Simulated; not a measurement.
# Na on Ag(111): change of the work function, part 2 of 4

Wanted: Δφ(θ) for Na/Ag(111), starting from the fcc site.

Plane-wave DFT, PBE, built-in PAW.

So far, work function, upper face (eV): step 2 (the clean slab) 4.47.

## 3. Adsorbate added, k-mesh 4×4×1, coverage 0.111 ML

System of this step: Na/Ag(111). The cell holds 37 atoms: 36 Ag and 1 Na. Cell: a = 8.676 Å, b = 8.676 Å, c = 27.895 Å, α = 90.0°, β = 90.0°, γ = 60.0°. Vacuum lies along c.

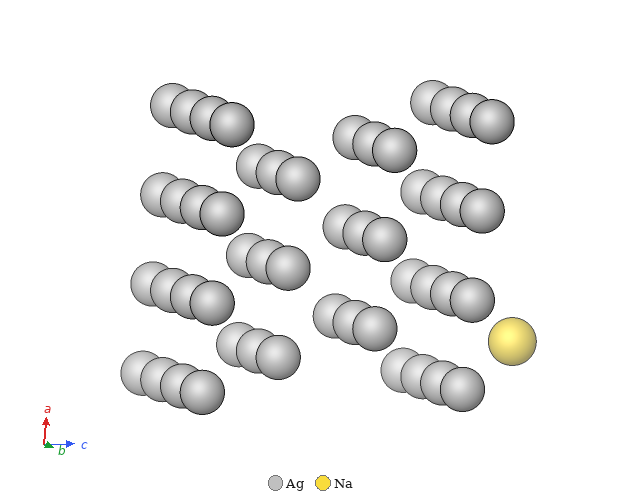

The cell of this step (silver light grey, sodium yellow). Some periodic images of atoms are drawn too.

The clean slab as it ended is repeated in the plane and the adsorbate is set on one face; the cell's size fixes the coverage, and the k-mesh shrinks with it to keep the sampling density about even. Adsorbate and upper layers relax, since the dipole depends on the height.

File input.yaml:

```yaml
crystal:
  lattice:
    - [8.6762002052, 1.0e-10, 0.0]
    - [4.3381001025, 7.5138097861, 0.0]
    - [0.0, 0.0, 27.894940989]
  atoms:
    - { symbol: Ag, position: [0.0, 0.0, 0.3226391482] }
    - { symbol: Ag, position: [0.1111111111, 0.1111111111, 0.4072911503] }
    - { symbol: Ag, position: [0.2222222222, 0.2222222222, 0.4929224633] }
    - { symbol: Ag, position: [0.0, 0.0, 0.5793610126] }
    - { symbol: Ag, position: [0.0, 0.3333333333, 0.3226391482] }
    - { symbol: Ag, position: [0.1111111111, 0.4444444444, 0.4072911503] }
    - { symbol: Ag, position: [0.2222222222, 0.5555555556, 0.4929224633] }
    - { symbol: Ag, position: [0.0, 0.3333333333, 0.5793610126] }
    - { symbol: Ag, position: [0.0, 0.6666666667, 0.3226391482] }
    - { symbol: Ag, position: [0.1111111111, 0.7777777778, 0.4072911503] }
    - { symbol: Ag, position: [0.2222222222, 0.8888888889, 0.4929224633] }
    - { symbol: Ag, position: [0.0, 0.6666666667, 0.5793610126] }
    - { symbol: Ag, position: [0.3333333333, 0.0, 0.3226391482] }
    - { symbol: Ag, position: [0.4444444444, 0.1111111111, 0.4072911503] }
    - { symbol: Ag, position: [0.5555555556, 0.2222222222, 0.4929224633] }
    - { symbol: Ag, position: [0.3333333333, 0.0, 0.5793610126] }
    - { symbol: Ag, position: [0.3333333333, 0.3333333333, 0.3226391482] }
    - { symbol: Ag, position: [0.4444444444, 0.4444444444, 0.4072911503] }
    - { symbol: Ag, position: [0.5555555556, 0.5555555556, 0.4929224633] }
    - { symbol: Ag, position: [0.3333333333, 0.3333333333, 0.5793610126] }
    - { symbol: Ag, position: [0.3333333333, 0.6666666667, 0.3226391482] }
    - { symbol: Ag, position: [0.4444444444, 0.7777777778, 0.4072911503] }
    - { symbol: Ag, position: [0.5555555556, 0.8888888889, 0.4929224633] }
    - { symbol: Ag, position: [0.3333333333, 0.6666666667, 0.5793610126] }
    - { symbol: Ag, position: [0.6666666667, 0.0, 0.3226391482] }
    - { symbol: Ag, position: [0.7777777778, 0.1111111111, 0.4072911503] }
    - { symbol: Ag, position: [0.8888888889, 0.2222222222, 0.4929224633] }
    - { symbol: Ag, position: [0.6666666667, 0.0, 0.5793610126] }
    - { symbol: Ag, position: [0.6666666667, 0.3333333333, 0.3226391482] }
    - { symbol: Ag, position: [0.7777777778, 0.4444444444, 0.4072911503] }
    - { symbol: Ag, position: [0.8888888889, 0.5555555556, 0.4929224633] }
    - { symbol: Ag, position: [0.6666666667, 0.3333333333, 0.5793610126] }
    - { symbol: Ag, position: [0.6666666667, 0.6666666667, 0.3226391482] }
    - { symbol: Ag, position: [0.7777777778, 0.7777777778, 0.4072911503] }
    - { symbol: Ag, position: [0.8888888889, 0.8888888889, 0.4929224633] }
    - { symbol: Ag, position: [0.6666666667, 0.6666666667, 0.5793610126] }
    - { symbol: Na, position: [0.1111111111, 0.1111111111, 0.6773608518] }
kpoints:
  mp_grid: { grid: [4, 4, 1] }
hamiltonian:
  xc: pbe
scf:
  occupations: { method: fermi_dirac, width: 0.1 }
  convergence: { dr2_threshold: 1.0e-08 }
efield:
  axis: 3
  dipole_correction: true
  ramp_position: 0.97
  ramp_width: 0.06
relax:
  f_tol: 0.02
  max_steps: 60
  constraints:
    - { sites: [0, 1, 4, 5, 8, 9, 12, 13, 16, 17, 20, 21, 24, 25, 28, 29, 32, 33] }
output:
  write_potential: true
  write_density: true
  volumetric_format: npy
```

Launch:

```sh
dft run input.yaml --threads 4 --pin off --max-ram 16384MiB --backend cpu --events-out ev --progress --plain --runs-dir out
```

Numbers of over 12 decimals in the logs are rounded to 6 here.

The program printed:

```text
[...]
Crystal: 37 atoms, lattice volume = 1818.508 Å³
Basis set: ecut = 420 eV, 35595 PW (Γ), exchange–correlation on 120×120×384 points (8 copies of the dense FFT grid, shifted against one another)
Bands: 416, of which v1, the nominal top of the filled ones, is band 347 counted from 1 (346 counted from 0)
Symmetry: 6 space group operations
[...]
k-points: 4 of 16 (time reversal used)
[...]
SCF iter   1: F=—  HF=-274740.753896 eV  |F-HF|=—  |Δ(HF+E_count)|=         —  Δρ=1.43e-3  dr2=3.49e-1  ethr=1.77e-3  p=0.679 e·Å  D=6.76e-2 V/Å  ΔV_dip=-1.89 eV  dr2_dipole=2.83e-3  V_vac-E_F(+/−)=2.48/4.36 eV  ⟨swp⟩=6.2  Hψ=6370  notcnv=0  defer=149
[...]
SCF iter   9: F=-274740.764984 eV  HF=-274740.764984 eV  |F-HF|=6.52e-9  |Δ(HF+E_count)|=   3.61e-8  Δρ=5.70e-7  dr2=9.65e-9  ethr=1.44e-12  p=0.713 e·Å  D=7.10e-2 V/Å  ΔV_dip=-1.98 eV  dr2_dipole=8.85e-10  V_vac-E_F(+/−)=2.39/4.37 eV  ⟨swp⟩=8.8  Hψ=9926  notcnv=0
SCF 1 converged in 9 iterations: F = -274740.764984 eV  dr2 = 9.65e-9
[...]
relax step   1: F+E_penalty+E_count = -274740.76498425 eV  Δ(F+E_penalty+E_count) = +0.000e0 eV  max|allowed force component| = 4.712e-1 eV/Å  Δτ_max = 0.0000 Å  (9 SCF iters, accepted)
[...]
SCF iter   9: F=-274740.807169 eV  HF=-274740.807169 eV  |F-HF|=1.75e-9  |Δ(HF+E_count)|=   9.37e-9  Δρ=3.08e-7  dr2=1.77e-9  ethr=1.44e-12  p=0.681 e·Å  D=6.78e-2 V/Å  ΔV_dip=-1.89 eV  dr2_dipole=1.52e-11  V_vac-E_F(+/−)=2.48/4.37 eV  ⟨swp⟩=8.0  Hψ=9674  notcnv=0
SCF 2 converged in 9 iterations: F = -274740.807169 eV  dr2 = 1.77e-9
relax step   2: F+E_penalty+E_count = -274740.80716924 eV  Δ(F+E_penalty+E_count) = -4.218e-2 eV  max|allowed force component| = 3.530e-1 eV/Å  Δτ_max = 0.1184 Å  (9 SCF iters, accepted)
SCF iter   1: F=—  HF=-274740.831527 eV  |F-HF|=—  |Δ(HF+E_count)|=         —  Δρ=4.81e-4  dr2=8.95e-3  ethr=2.56e-5  p=0.681 e·Å  D=6.78e-2 V/Å  ΔV_dip=-1.89 eV  dr2_dipole=2.22e-3  V_vac-E_F(+/−)=2.48/4.37 eV  ⟨swp⟩=7.2  Hψ=4630  notcnv=0  defer=58
[...]
SCF iter   9: F=-274740.840299 eV  HF=-274740.840299 eV  |F-HF|=6.05e-9  |Δ(HF+E_count)|=   2.56e-8  Δρ=2.84e-7  dr2=2.89e-9  ethr=1.44e-12  p=0.618 e·Å  D=6.15e-2 V/Å  ΔV_dip=-1.72 eV  dr2_dipole=4.45e-10  V_vac-E_F(+/−)=2.65/4.37 eV  ⟨swp⟩=8.0  Hψ=9697  notcnv=0
SCF 3 converged in 9 iterations: F = -274740.840299 eV  dr2 = 2.89e-9
relax step   3: F+E_penalty+E_count = -274740.84029901 eV  Δ(F+E_penalty+E_count) = -3.313e-2 eV  max|allowed force component| = 5.508e-2 eV/Å  Δτ_max = 0.1944 Å  (9 SCF iters, accepted)
SCF iter   1: F=—  HF=-274740.840273 eV  |F-HF|=—  |Δ(HF+E_count)|=         —  Δρ=2.17e-4  dr2=1.08e-3  ethr=4.76e-7  p=0.618 e·Å  D=6.15e-2 V/Å  ΔV_dip=-1.72 eV  dr2_dipole=1.82e-4  V_vac-E_F(+/−)=2.65/4.37 eV  ⟨swp⟩=7.0  Hψ=5157  notcnv=0  defer=8
[...]
SCF iter   7: F=-274740.841803 eV  HF=-274740.841803 eV  |F-HF|=6.98e-10  |Δ(HF+E_count)|=   7.80e-9  Δρ=4.29e-7  dr2=6.39e-9  ethr=1.44e-12  p=0.625 e·Å  D=6.22e-2 V/Å  ΔV_dip=-1.73 eV  dr2_dipole=7.20e-12  V_vac-E_F(+/−)=2.63/4.37 eV  ⟨swp⟩=8.0  Hψ=9722  notcnv=0
SCF 4 converged in 7 iterations: F = -274740.841803 eV  dr2 = 6.39e-9
relax step   4: F+E_penalty+E_count = -274740.84180348 eV  Δ(F+E_penalty+E_count) = -1.504e-3 eV  max|allowed force component| = 9.340e-3 eV/Å  Δτ_max = 0.0143 Å  (7 SCF iters, accepted)
NSCF: frozen V_eff on 4 k-points
[...]
WARN: The output density's exchange-correlation potential varies sharply where the density is thin. Do not read a vacuum level from v_tot or v_xc, or from such a field of the output density. On a cell that repeats whose density bears no net charge and no dipole along the vacuum's axis use v_es (v_loc + v_h of the components); under efield.dipole_correction with no amplitude use v_es + v_field, which holds any externa [...]
SCF converged after 7 iterations
Free energy (F): -274740.841803 eV
[...]
Internal energy: -274740.480638 eV  (E = F + TS)
E sigma→0 (E₀):  -274740.661221 eV
Entropy (-TS):   -0.361165 eV (-9.761 meV/atom)
Fermi energy:    3.687360 eV
Dipole field:    D = 0.062188 V/Å  (p = 0.624969 e·Å, saw-weighted, corrected)
Work function:   Φ+ = 2.6307 eV   Φ− = 4.3654 eV
[...]
--- Forces (eV/Å), atoms counted from 1 ---
  atom   1  Ag     0.00149152     0.00086113    -0.12503559
  atom   2  Ag     0.00000000    -0.00000000     0.07858251
  atom   3  Ag     0.00372400     0.00215005     0.00631397
  atom   4  Ag     0.00692755     0.00399962     0.00491285
  atom   5  Ag     0.00000000    -0.00172225    -0.12503559
  atom   6  Ag     0.01461954     0.02071107     0.11528460
  atom   7  Ag     0.00365272    -0.00210890     0.00613400
  atom   8  Ag     0.00000000    -0.00799925     0.00491285
  atom   9  Ag     0.00089229    -0.00051516    -0.12522805
  atom  10  Ag    -0.01062654    -0.02301643     0.11528460
  atom  11  Ag     0.00000000    -0.00430011     0.00631397
  atom  12  Ag     0.00201821    -0.00116521     0.00246882
  atom  13  Ag    -0.00149152     0.00086113    -0.12503559
  atom  14  Ag     0.02524609     0.00230536     0.11528460
  atom  15  Ag    -0.00000000     0.00421780     0.00613400
  atom  16  Ag    -0.00692755     0.00399962     0.00491285
  atom  17  Ag    -0.00273082    -0.00157664    -0.12030181
  atom  18  Ag     0.00000000     0.00000000     0.16749022
  atom  19  Ag    -0.00365272    -0.00210890     0.00613400
  atom  20  Ag    -0.00054188    -0.00031285    -0.00018118
  atom  21  Ag    -0.00000000     0.00315328    -0.12030181
  atom  22  Ag     0.01062654    -0.02301643     0.11528460
  atom  23  Ag     0.00491260    -0.00283629     0.00188886
  atom  24  Ag    -0.00000000     0.00062571    -0.00018118
  atom  25  Ag    -0.00000000     0.00103032    -0.12522805
  atom  26  Ag    -0.02524609     0.00230536     0.11528460
  atom  27  Ag    -0.00372400     0.00215005     0.00631397
  atom  28  Ag    -0.00000000     0.00233043     0.00246882
  atom  29  Ag     0.00273082    -0.00157664    -0.12030181
  atom  30  Ag    -0.01461954     0.02071107     0.11528460
  atom  31  Ag    -0.00000000     0.00567258     0.00188886
  atom  32  Ag     0.00054188    -0.00031285    -0.00018118
  atom  33  Ag    -0.00089229    -0.00051516    -0.12522805
  atom  34  Ag     0.00000000     0.00000000     0.11858697
  atom  35  Ag    -0.00491260    -0.00283629     0.00188886
  atom  36  Ag    -0.00201821    -0.00116521     0.00246882
  atom  37  Na    -0.00000000     0.00000000    -0.00934041
  max |Σ_I F_I| component: 5.76e-5 eV/Å
--- Band table (eV) ---
  k-point 0: bands = [... 343 lower, 2.3047, 3.0390, 3.0853, 3.0853, 3.1579, 3.1579, 3.1706, 3.5942, ... 65 higher]
  k-point 1: bands = [... 343 lower, 2.6019, 2.7424, 2.7730, 3.0390, 3.8826, 4.0055, 4.0306, 4.2235, ... 65 higher]
  k-point 2: bands = [... 343 lower, 3.3760, 3.3763, 3.3942, 3.7510, 4.0641, 4.0714, 4.0786, 4.0848, ... 65 higher]
  k-point 3: bands = [... 343 lower, 3.5460, 3.5544, 3.7637, 3.8504, 3.8939, 3.9676, 4.0599, 4.2027, ... 65 higher]
--- Relaxed structure (4 steps of the walk, 4 accepted, 0 SCFs on fresh bases) ---
  F+E_penalty+E_count = -274740.84180348 eV   max|allowed force component| = 9.340e-3 eV/Å
  atoms:
[...]
- { symbol: Ag, position: [0.111111, 0.111111, 0.4072911503] }
    - { symbol: Ag, position: [0.222460, 0.222460, 0.492268] }
    - { symbol: Ag, position: [-0.000665347, -0.000665347, 0.578260] }
    - { symbol: Ag, position: [1.1111112030448567e-11, 0.333333, 0.3226391482] }
    - { symbol: Ag, position: [0.111111, 0.444444, 0.4072911503] }
    - { symbol: Ag, position: [0.222386, 0.555473, 0.493393] }
    - { symbol: Ag, position: [-0.000665347, 0.334664, 0.578260] }
    - { symbol: Ag, position: [-2.2222168549745902e-11, 0.666667, 0.3226391482] }
    - { symbol: Ag, position: [0.111111, 0.777778, 0.4072911503] }
    - { symbol: Ag, position: [0.222460, 0.888413, 0.492268] }
    - { symbol: Ag, position: [-0.000122048, 0.666728, 0.579736] }
    - { symbol: Ag, position: [0.333333, 1.1111113280699722e-11, 0.3226391482] }
    - { symbol: Ag, position: [0.444444, 0.111111, 0.4072911503] }
    - { symbol: Ag, position: [0.555473, 0.222386, 0.493393] }
    - { symbol: Ag, position: [0.334664, -0.000665347, 0.578260] }
    - { symbol: Ag, position: [0.333333, 0.333333, 0.3226391482] }
    - { symbol: Ag, position: [0.444444, 0.444444, 0.4072911503] }
    - { symbol: Ag, position: [0.555473, 0.555473, 0.493393] }
    - { symbol: Ag, position: [0.332884, 0.332884, 0.580362] }
    - { symbol: Ag, position: [0.333333, 0.666667, 0.3226391482] }
    - { symbol: Ag, position: [0.444444, 0.777778, 0.4072911503] }
    - { symbol: Ag, position: [0.555717, 0.888808, 0.492725] }
    - { symbol: Ag, position: [0.332884, 0.667566, 0.580362] }
    - { symbol: Ag, position: [0.666667, -2.2222204306928902e-11, 0.3226391482] }
    - { symbol: Ag, position: [0.777778, 0.111111, 0.4072911503] }
    - { symbol: Ag, position: [0.888413, 0.222460, 0.492268] }
    - { symbol: Ag, position: [0.666728, -0.000122048, 0.579736] }
    - { symbol: Ag, position: [0.666667, 0.333333, 0.3226391482] }
    - { symbol: Ag, position: [0.777778, 0.444444, 0.4072911503] }
    - { symbol: Ag, position: [0.888808, 0.555717, 0.492725] }
    - { symbol: Ag, position: [0.667566, 0.332884, 0.580362] }
    - { symbol: Ag, position: [0.666667, 0.666667, 0.3226391482] }
    - { symbol: Ag, position: [0.777778, 0.777778, 0.4072911503] }
    - { symbol: Ag, position: [0.888808, 0.888808, 0.492725] }
    - { symbol: Ag, position: [0.666728, 0.666728, 0.579736] }
    - { symbol: Na, position: [0.111111, 0.111111, 0.666660] }
```

Wall time 11 min (4 threads of Arm Neoverse V1, shared host); peak memory 12 GiB.

Relaxation path:

| step | energy less that of the first step (eV) | largest force component (eV/Å) |
| --- | --- | --- |
| 1 | 0.0000 | 0.4712 |
| 2 | -0.0422 | 0.3530 |
| 3 | -0.0753 | 0.0551 |
| 4 | -0.0768 | 0.0093 |

The run keeps the 6 symmetry operations that it works with, so distortions that break them were not tested.

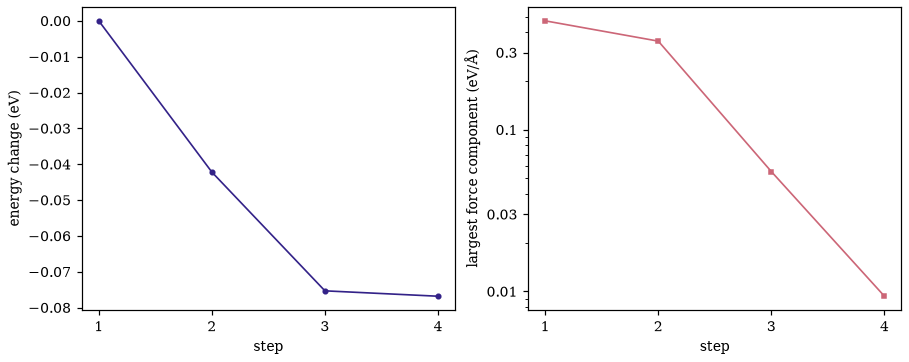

Energy and largest force along the relaxation.

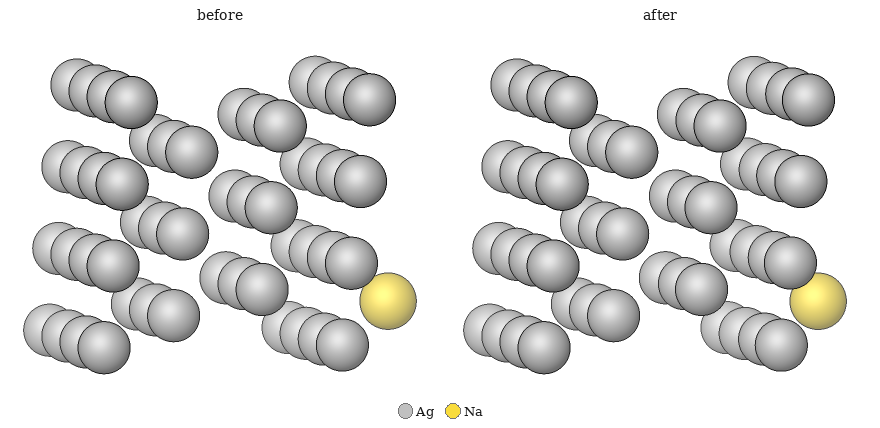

Before and after, at one scale.

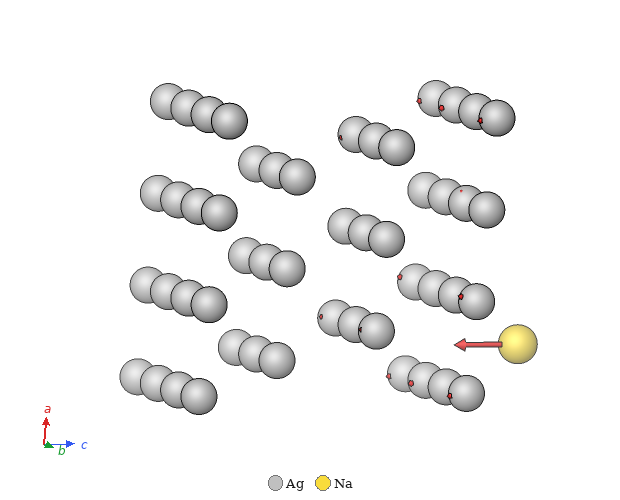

Displacements in the relaxation, exaggerated; the longest in the cell stands for 0.30 Å. Some periodic images of atoms are drawn too.

The atoms that moved most (Å):

| atom | dx | dy | dz | length |
| --- | --- | --- | --- | --- |
| Na37 | 0.000 | 0.000 | -0.299 | 0.299 |
| Ag4 | -0.009 | -0.005 | -0.031 | 0.032 |
| Ag8 | 0.000 | 0.010 | -0.031 | 0.032 |
| Ag16 | 0.009 | -0.005 | -0.031 | 0.032 |
| Ag20 | -0.006 | -0.003 | 0.028 | 0.029 |
| Ag24 | 0.000 | 0.007 | 0.028 | 0.029 |
| Ag32 | 0.006 | -0.003 | 0.028 | 0.029 |
| Ag27 | -0.003 | 0.002 | -0.018 | 0.019 |

Final coordinates:

```cif
data_structure
_symmetry_space_group_name_H-M 'P 1'
_symmetry_Int_Tables_number 1
_cell_length_a 8.6762
_cell_length_b 8.6762
_cell_length_c 27.8949
_cell_angle_alpha 90.000
_cell_angle_beta 90.000
_cell_angle_gamma 60.000
_cell_volume 1818.51
loop_
_atom_site_label
_atom_site_type_symbol
_atom_site_fract_x
_atom_site_fract_y
_atom_site_fract_z
_atom_site_occupancy
Ag1 Ag 0.00000 0.00000 0.32264 1
Ag2 Ag 0.11111 0.11111 0.40729 1
Ag3 Ag 0.22246 0.22246 0.49227 1
Ag4 Ag 0.99933 0.99933 0.57826 1
Ag5 Ag 0.00000 0.33333 0.32264 1
Ag6 Ag 0.11111 0.44444 0.40729 1
Ag7 Ag 0.22239 0.55547 0.49339 1
Ag8 Ag 0.99933 0.33466 0.57826 1
Ag9 Ag 0.00000 0.66667 0.32264 1
Ag10 Ag 0.11111 0.77778 0.40729 1
Ag11 Ag 0.22246 0.88841 0.49227 1
Ag12 Ag 0.99988 0.66673 0.57974 1
Ag13 Ag 0.33333 0.00000 0.32264 1
Ag14 Ag 0.44444 0.11111 0.40729 1
Ag15 Ag 0.55547 0.22239 0.49339 1
Ag16 Ag 0.33466 0.99933 0.57826 1
Ag17 Ag 0.33333 0.33333 0.32264 1
Ag18 Ag 0.44444 0.44444 0.40729 1
Ag19 Ag 0.55547 0.55547 0.49339 1
Ag20 Ag 0.33288 0.33288 0.58036 1
Ag21 Ag 0.33333 0.66667 0.32264 1
Ag22 Ag 0.44444 0.77778 0.40729 1
Ag23 Ag 0.55572 0.88881 0.49272 1
Ag24 Ag 0.33288 0.66757 0.58036 1
Ag25 Ag 0.66667 0.00000 0.32264 1
Ag26 Ag 0.77778 0.11111 0.40729 1
Ag27 Ag 0.88841 0.22246 0.49227 1
Ag28 Ag 0.66673 0.99988 0.57974 1
Ag29 Ag 0.66667 0.33333 0.32264 1
Ag30 Ag 0.77778 0.44444 0.40729 1
Ag31 Ag 0.88881 0.55572 0.49272 1
Ag32 Ag 0.66757 0.33288 0.58036 1
Ag33 Ag 0.66667 0.66667 0.32264 1
Ag34 Ag 0.77778 0.77778 0.40729 1
Ag35 Ag 0.88881 0.88881 0.49272 1
Ag36 Ag 0.66673 0.66673 0.57974 1
Na37 Na 0.11111 0.11111 0.66666 1
```

Numbers from this step:

* energy at zero smearing: -274740.6612 eV
* work function, upper face: 2.631 eV
* work function, lower face: 4.365 eV
* dipole along the normal: 0.6250 e·Å
* step between the vacuum levels: -1.735 eV

Running mean over 2.361 Å of the planar mean; the ramp of the sawtooth is left out. Table of electron's electrostatic potential energy less the Fermi level by z:

| z (Å) | electron's electrostatic potential energy less the Fermi level (eV) |
| --- | --- |
| 4 | 4.36 |
| 6 | 4.29 |
| 8 | -2.32 |
| 10 | -6.07 |
| 12 | -5.96 |
| 14 | -5.98 |
| 16 | -5.91 |
| 18 | 1.63 |
| 20 | 2.48 |
| 22 | 2.63 |
| 24 | 2.63 |

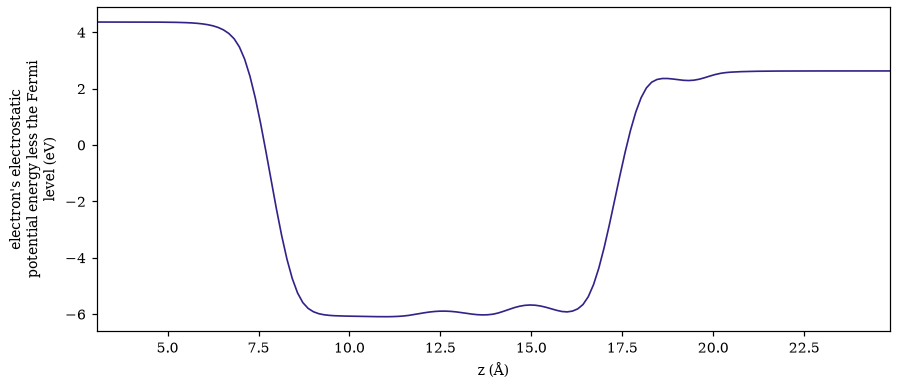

Electron's electrostatic potential energy less the Fermi level against z.

The relaxation took 4 steps and lowered the energy by 0.077 eV; the largest force on the free atoms ends at 0.0093 eV/Å.

The covered face has 2.63 eV, -1.84 eV against the clean one; the bare back face has moved by -0.08 eV, a measure of how thin the slab is.

(Continued in part 3 of 4.)

[Logs are printed without paths, hosts, clocks, repeated set-up lines and the standing remarks that a program may print on its own settings, such as how far it seeks lower states.]

[Hosts, paths, dates, database ids (printed as entryN), source tags and the programs' standing remarks are cut or masked in the printed files.]

[Maps of the electrostatic potential energy from the program leave out the sawtooth potential of an applied field or a dipole correction, so their vacuum need not be flat; planar profiles and work functions include it.]
